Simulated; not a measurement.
# Electron bands of 2H-MoSTe monolayer

2H-MoSTe monolayer, with a = 3.327 Å in the plane. The bands below were computed with PBE (a plane-wave cutoff of 420 eV and 18 × 18 × 1 k-points). Zero is the top of the valence band.

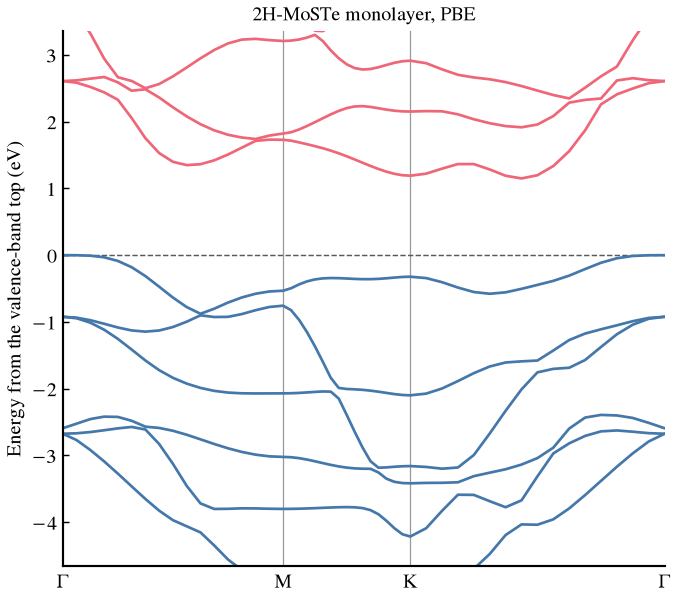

Along this path the valence-band top lies at Γ and the conduction-band bottom between K and Γ (about 44 % of the way from K). That makes an indirect gap of 1.15 eV. Vertical transitions start at 1.51 eV, at K. Gaps from PBE tend to fall short of measured ones, often by a third or more. Spin–orbit coupling is left out.

| point | highest filled (eV) | lowest empty (eV) | difference (eV) |
| --- | --- | --- | --- |
| Γ | 0.00 | 2.61 | 2.61 |
| M | −0.53 | 1.73 | 2.26 |
| K | −0.32 | 1.19 | 1.51 |

Run time: 14 s on 2 threads of Arm Neoverse V2, shared host (SCF, bands and DOS, PBE-D3(BJ), TeMoS, 3 atoms, k-mesh 18×18×1, cutoff 420 eV).
